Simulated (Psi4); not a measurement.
Property calculation, with input and output: AlOF$_{2}$

The run: property calculation of AlOF$_{2}$, multiplicity 2, SMILES [O][Al]([F])[F]. Method and program: B97-D3(BJ)/6-311G**, UKS (Psi4 1.11).

The geometry comes from this level: PBE0-D4/def2-TZVP.

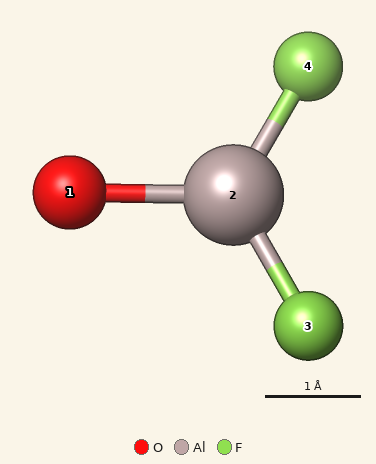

Figure 1. The input geometry (ball-and-stick view, seen at a tilt; atoms are numbered from 1 in the order of the input). Sticks mark near contacts. Bond lengths as drawn: Al–F 1.63 Å and Al–O 1.72 Å.

## The input (calc.in)
```
memory 1600 MB

molecule molecule1 {
  0 2
  O      0.682900    -0.910900     1.260000
  Al    -0.000600     0.004300    -0.032400
  F     -1.477200    -0.401600    -0.592500
  F      0.850400     1.247900    -0.655300
  symmetry c1
}

set globals {
  reference uks
  scf_type df
  level_shift 0.3
  df_basis_scf cc-pvtz-jkfit
  maxiter 100
}

e_tot, wfn = energy('b97-d3bj/6-311G**', return_wfn=True)
oeprop(wfn, 'ESP_AT_NUCLEI', 'LOWDIN_CHARGES')
```

Machine: 1 thread of AMD EPYC (Zen 3), 24 GiB of memory available, shared host.

Command:
```bash
psi4 calc.in calc.out -n 1
```

## Log
```
Psi4 1.11 release

   => Loading Basis Set <=

    Name: 6-311G**
    Role: ORBITAL
    Keyword: BASIS

   => B97-D3BJ: Empirical Dispersion <=

        s6 =       1.000000
        s8 =       2.260900
        a1 =       0.554500
        a2 =       3.229700

         ---------------------------------------------------------
                                   SCF
                              UKS Reference
                        1 Threads,   1525 MiB Core
         ---------------------------------------------------------

  ==> Geometry <==

    Molecular point group: c1
    Full point group: C1

    Geometry (in Angstrom), charge = 0, multiplicity = 2:

       Center              X                  Y                   Z               Mass
    ------------   -----------------  -----------------  -----------------  -----------------
         O            0.695267796953    -0.930963432000     1.314670108661    15.994914619570
         AL           0.011767796953    -0.015763432000     0.022270108661    26.981538530000
         F           -1.464832203047    -0.421663432000    -0.537829891339    18.998403162730
         F            0.862767796953     1.227836568000    -0.600629891339    18.998403162730

  Running in c1 symmetry.

  Rotational constants: A =      0.23679  B =      0.21795  C =      0.11349 [cm^-1]
  Rotational constants: A =   7098.80571  B =   6533.88491  C =   3402.32026 [MHz]
  Nuclear repulsion =  149.228779344674905

  Charge       = 0
  Multiplicity = 2
  Electrons    = 39
  Nalpha       = 20
  Nbeta        = 19

  ==> Algorithm <==

  SCF Algorithm Type is DF.
  DIIS enabled.
  MOM disabled.
  Fractional occupation disabled.
  Guess Type is SAD.
  Energy threshold   = 1.00e-06
  Density threshold  = 1.00e-06
  Integral threshold = 1.00e-12

  ==> Primary Basis <==

  Basis Set: 6-311G**
    Blend: 6-311G**
    Number of shells: 36
    Number of basis functions: 80
    Number of Cartesian functions: 84
    Spherical Harmonics?: true
    Max angular momentum: 2

  ==> DFT Potential <==

   => LibXC <=

    Version 7.1.2

   => Composite Functional: B97-D3BJ <=

    B97-D3BJ GGA Exchange-Correlation Functional

    Deriv               =              1
    GGA                 =           TRUE
    Meta                =          FALSE

    Exchange Hybrid     =          FALSE
    MP2 Hybrid          =          FALSE

   => Exchange-Correlation Functionals <=

    1.0000       Becke 97-D

   => LibXC Density Thresholds  <==

    XC_GGA_XC_B97_D:  1.00E-14

   => Molecular Quadrature <=

    Radial Scheme          =       TREUTLER
    Pruning Scheme         =           NONE
    Nuclear Scheme         =       TREUTLER

    Blocking Scheme        =         OCTREE
    BS radius alpha        =              1
    Pruning alpha          =              1
    Radial Points          =             75
    Spherical Points       =            302
    Total Points           =          88020
    Total Blocks           =            723
    Max Points             =            254
    Max Functions          =             76
    Weights Tolerance      =       1.00E-15

   => Loading Basis Set <=

    Name: CC-PVTZ-JKFIT
    Role: JKFIT
    Keyword: DF_BASIS_SCF

  ==> Integral Setup <==

  DFHelper Memory: AOs need 0.018 GiB; user supplied 0.986 GiB.
  SCF_SUBTYPE=INCORE selected. In-core MEM_DF algorithm will be used.
  Using in-core AOs.

  ==> MemDFJK: Density-Fitted J/K Matrices <==

    J tasked:                   Yes
    K tasked:                    No
    wK tasked:                   No
    Memory [MiB]:              1009
    Algorithm:                 Core
    Schwarz Cutoff:           1E-12
    Mask sparsity (%):       6.5000
    Fitting Condition:        1E-10

   => Auxiliary Basis Set <=

  Basis Set: CC-PVTZ-JKFIT
    Blend: CC-PVTZ-JKFIT
    Number of shells: 112
    Number of basis functions: 358
    Number of Cartesian functions: 433
    Spherical Harmonics?: true
    Max angular momentum: 4

  Cached 100.0% of DFT collocation blocks in 0.132 [GiB].

  Minimum eigenvalue in the overlap matrix is 2.6334688465E-02.
  Reciprocal condition number of the overlap matrix is 7.4251733291E-03.
    Using symmetric orthogonalization.

  ==> Pre-Iterations <==

  SCF Guess: Superposition of Atomic Densities via on-the-fly atomic UHF (no occupation information).

   -------------------------
    Irrep   Nso     Nmo
   -------------------------
     A         80      80
   -------------------------
    Total      80      80
   -------------------------

  ==> Iterations <==

                           Total Energy        Delta E     RMS |[F,P]|

   @DF-UKS iter SAD:  -516.52350713591863   -5.16524e+02   0.00000e+00
   @DF-UKS iter   1:  -517.12330795999333   -5.99801e-01   1.11162e-02 DIIS/ADIIS/SHIFT
   @DF-UKS iter   2:  -517.09637571532028    2.69322e-02   1.24818e-02 DIIS/ADIIS/SHIFT
   @DF-UKS iter   3:  -517.34724720969245   -2.50871e-01   2.85163e-03 DIIS/ADIIS
   @DF-UKS iter   4:  -517.36377881120484   -1.65316e-02   8.03137e-04 DIIS/ADIIS
   @DF-UKS iter   5:  -517.36529535597890   -1.51654e-03   2.43169e-04 DIIS/ADIIS
   @DF-UKS iter   6:  -517.36543732861742   -1.41973e-04   7.67587e-05 DIIS
   @DF-UKS iter   7:  -517.36545197648843   -1.46479e-05   1.10480e-05 DIIS
   @DF-UKS iter   8:  -517.36545249532173   -5.18833e-07   1.13214e-06 DIIS
   @DF-UKS iter   9:  -517.36545250468396   -9.36222e-09   3.02120e-07 DIIS
  Energy and wave function converged.

  ==> Post-Iterations <==

   Electrons on quadrature grid:
      Nalpha   =   19.9999891996 ; deviation = -1.080e-05
      Nbeta    =   18.9999864376 ; deviation = -1.356e-05
      Ntotal   =   38.9999756372 ; deviation = -2.436e-05

   @Spin Contamination Metric:   5.202802426E-03
   @S^2 Expected:                7.500000000E-01
   @S^2 Observed:                7.552028024E-01
   @S   Expected:                5.000000000E-01
   @S   Observed:                5.000000000E-01

    Orbital Energies [Eh]
    ---------------------

    Alpha Occupied:

       1A    -55.410761     2A    -24.229111     3A    -24.229107
       4A    -18.807559     5A     -4.021952     6A     -2.630963
       7A     -2.625629     8A     -2.624156     9A     -1.081611
      10A     -1.074261    11A     -0.904165    12A     -0.440932
      13A     -0.410333    14A     -0.386435    15A     -0.384393
      16A     -0.378826    17A     -0.369561    18A     -0.354281
      19A     -0.352235    20A     -0.315929

    Alpha Virtual:

      21A     -0.072713    22A     -0.027532    23A      0.037609
      24A      0.039655    25A      0.093835    26A      0.183738
      27A      0.186687    28A      0.202921    29A      0.454665
      30A      0.465548    31A      0.569953    32A      0.594608
      33A      0.603297    34A      0.612680    35A      0.711602
      36A      0.719825    37A      0.774395    38A      0.822096
      39A      0.837419    40A      0.964814    41A      0.974536
      42A      0.985514    43A      1.008228    44A      1.019339
      45A      1.024160    46A      1.304337    47A      1.643701
      48A      1.649472    49A      2.632511    50A      2.637490
      51A      2.717274    52A      2.747517    53A      3.047739
      54A      3.662337    55A      3.662397    56A      3.662442
      57A      3.670727    58A      3.689057    59A      3.700185
      60A      3.740632    61A      3.757720    62A      3.885298
      63A      4.070526    64A      4.223687    65A      4.588039
      66A      4.616292    67A      4.714674    68A      5.897656
      69A      5.939774    70A      5.957547    71A      5.976796
      72A      5.996216    73A      6.006760    74A      7.643576
      75A      7.987412    76A      8.043091    77A     49.473508
      78A     66.461477    79A     66.466777    80A    119.794952

    Beta Occupied:

       1A    -55.410966     2A    -24.228773     3A    -24.228769
       4A    -18.793357     5A     -4.022064     6A     -2.631108
       7A     -2.625765     8A     -2.624446     9A     -1.080586
      10A     -1.073251    11A     -0.835824    12A     -0.438861
      13A     -0.407355    14A     -0.383654    15A     -0.382499
      16A     -0.369089    17A     -0.363294    18A     -0.324151
      19A     -0.284752

    Beta Virtual:

      20A     -0.248003    21A     -0.069737    22A     -0.024190
      23A      0.038111    24A      0.044700    25A      0.089045
      26A      0.186474    27A      0.193212    28A      0.204285
      29A      0.454672    30A      0.463515    31A      0.573058
      32A      0.593509    33A      0.600492    34A      0.613671
      35A      0.729285    36A      0.742673    37A      0.785830
      38A      0.835141    39A      0.849781    40A      0.964801
      41A      0.976270    42A      0.991955    43A      1.008730
      44A      1.021203    45A      1.025389    46A      1.334907
      47A      1.644933    48A      1.650751    49A      2.721515
      50A      2.744274    51A      2.771341    52A      2.803397
      53A      3.094780    54A      3.663515    55A      3.663599
      56A      3.663837    57A      3.672303    58A      3.691183
      59A      3.700540    60A      3.741271    61A      3.758653
      62A      3.888628    63A      4.071891    64A      4.224611
      65A      4.658291    66A      4.736701    67A      4.755344
      68A      5.898352    69A      5.942049    70A      5.958307
      71A      5.979429    72A      5.997039    73A      6.007904
      74A      7.642977    75A      7.987418    76A      8.042830
      77A     49.508262    78A     66.462312    79A     66.467606
      80A    119.794640

    Final Occupation by Irrep:
              A
    DOCC [    19 ]
    SOCC [     1 ]
    NA   [    20 ]
    NB   [    19 ]

  @DF-UKS Final Energy:  -517.36545250468396

   => Energetics <=

    Nuclear Repulsion Energy =            149.2287793446749049
    One-Electron Energy =               -1017.8666125913561018
    Two-Electron Energy =                 399.5006642534920047
    DFT Exchange-Correlation Energy =     -48.2243275326436844
    Empirical Dispersion Energy =          -0.0039559788510844
    VV10 Nonlocal Energy =                  0.0000000000000000
    Total Energy =                       -517.3654525046839581

  UHF NO Occupations:
  HONO-2 :   18  A 1.9991219
  HONO-1 :   19  A 1.9988957
  HONO-0 :   20  A 1.0000000
  LUNO+0 :   21  A 0.0011043
  LUNO+1 :   22  A 0.0008781
  LUNO+2 :   23  A 0.0005195
  LUNO+3 :   24  A 0.0000962

Computation Completed

Properties will be evaluated at   0.000000,   0.000000,   0.000000 [a0]

Properties computed using the SCF density matrix

 Multipole Moments:

 ------------------------------------------------------------------------------------
     Multipole            Electronic (a.u.)      Nuclear  (a.u.)        Total (a.u.)
 ------------------------------------------------------------------------------------

 L = 1.  Multiply by 2.5417464519 to convert [e a0] to [Debye]
 Dipole X            :         -0.5968312            0.5603871           -0.0364441
 Dipole Y            :          0.7991604           -0.7503608            0.0487996
 Dipole Z            :         -1.1284950            1.0596341           -0.0688609
 Magnitude           :                                                    0.0919315

 ------------------------------------------------------------------------------------

	total time  =          4 seconds =       0.07 minutes

Properties will be evaluated at   0.000000,   0.000000,   0.000000 [a0]
OEProp: No title given, name of density matrix used for the following properties is 'SCF alpha density'

 Electrostatic potentials at the nuclear coordinates:
 ---------------------------------------------
   Center     Electrostatic Potential (a.u.)
 ---------------------------------------------
    1  O           -22.327912382015
    2 AL           -44.477063815153
    3  F           -26.619214742917
    4  F           -26.619200782372
 ---------------------------------------------
  Lowdin Charges: (a.u.)
   Center  Symbol    Alpha    Beta     Spin     Total
       1     O     4.56343  3.58266  0.98077 -0.14608
       2    AL     6.23888  6.25043 -0.01155  0.51070
       3     F     4.59885  4.58346  0.01539 -0.18232
       4     F     4.59884  4.58345  0.01539 -0.18230

  Total alpha = 20.00000, Total beta = 19.00000, Total charge =  0.00000

    Psi4 run time: 0:00:04.67
```

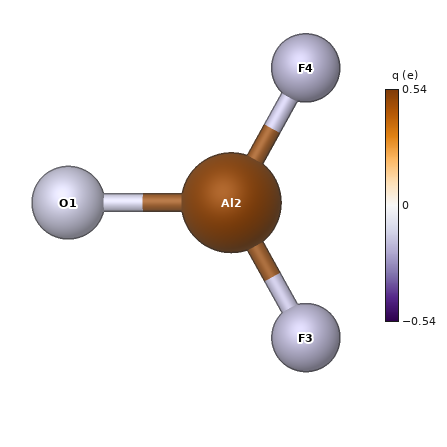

Figure 2. Löwdin charges, as the colour of each atom (ball-and-stick view, seen on its broad side; atoms are numbered from 1 in the order of the input). By element: O −0.15, Al +0.51 and F −0.18 e.

## Key numbers

```csv
quantity,value
outcome,converged
total energy,−517.365453 hartree
dispersion energy,−0.003956 hartree
basis functions,80
⟨S²⟩,0.755
dipole moment,0.23 D
wall time,6 s
peak memory,0.36 GiB
```

## Notes

Settings chosen away from the usual ones: level_shift set to 0.3; df_basis_scf set to cc-pvtz-jkfit.
